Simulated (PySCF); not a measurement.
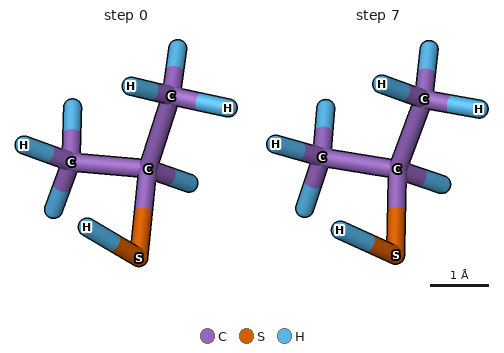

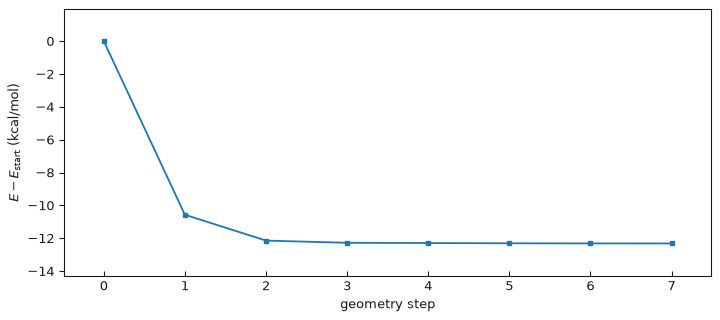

First and last geometry of a relaxation of C₃H₈S, with the history of the run. Style: stick. Shown from a free direction.

The start comes from MMFF94s. Its atoms were then displaced at random by about 0.03 Å.

Method: PBE0-D3(BJ)/def2-SVP geometry optimisation, gas phase (PySCF 2.14.0, density-fitted response routines). 

Q: What do the curves and the structures tell?

A: It converged. After 7 geometry steps the energy has fallen by 12.3 kcal/mol. The atom that moves furthest after the best rigid fit is a C atom (0.11 Å). By element the largest moves are C 0.11 Å, S 0.09 Å, H 0.06 Å. Among the contacts that change: C–H 1.015 → 1.102 Å, C–H 1.186 → 1.102 Å, C–S 1.894 → 1.832 Å, C–C 1.566 → 1.520 Å. Bond angles that change, for instance: H–C–H 99.1° → 107.5°, C–C–S 103.7° → 111.9°, H–C–H 113.2° → 107.6°. Cost: 20 s on 1 thread of Arm Neoverse V2 (shared host).
